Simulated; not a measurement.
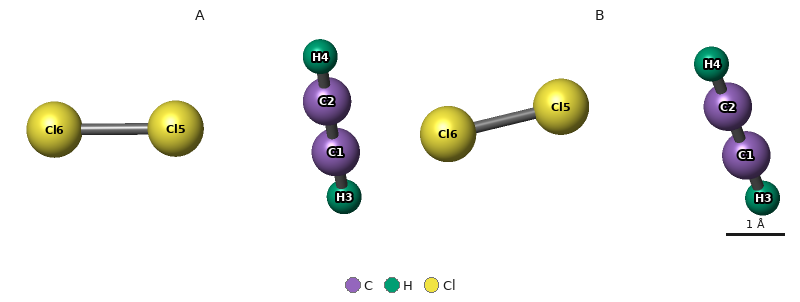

Two geometries of C2H2Cl2 (coarse preliminary run), drawn at one scale. One is the start of a relaxation, the other its converged end. A ball-and-stick model, seen from a free direction.

The calculation used RKS PBE-D4/def2-SVP. Settings: force threshold 0.03 eV/Å; at most 250 steps.

Which one is relaxed?

Answer. Structure A is the relaxed one. After 5 geometry steps the energy has fallen by 0.223 eV. Largest force component: 1.6 eV/Å at the start, 0.025 eV/Å at the end. The largest move after the best rigid fit is that of Cl5, 0.53 Å. Largest moves by element: Cl 0.53 Å, H 0.33 Å, C 0.19 Å. Some distances before and after: Cl5–Cl6 2.016 → 2.110 Å, C1–H3 1.050 → 1.083 Å, C1–C2 1.194 → 1.225 Å.

Limits of the set-up: the start holds two separate molecules, 3.1 Å apart at their closest, whose relative position is a soft coordinate.

Run time: the run behind this (6 atoms in its input) took 3.8 s of wall time on 4 threads of Arm Neoverse V1. Launch command: `dft run in.yaml --threads 4 --pin off --events-out ev --progress --plain --max-ram 9574MiB`. The host was shared with other jobs. The program was a development build.
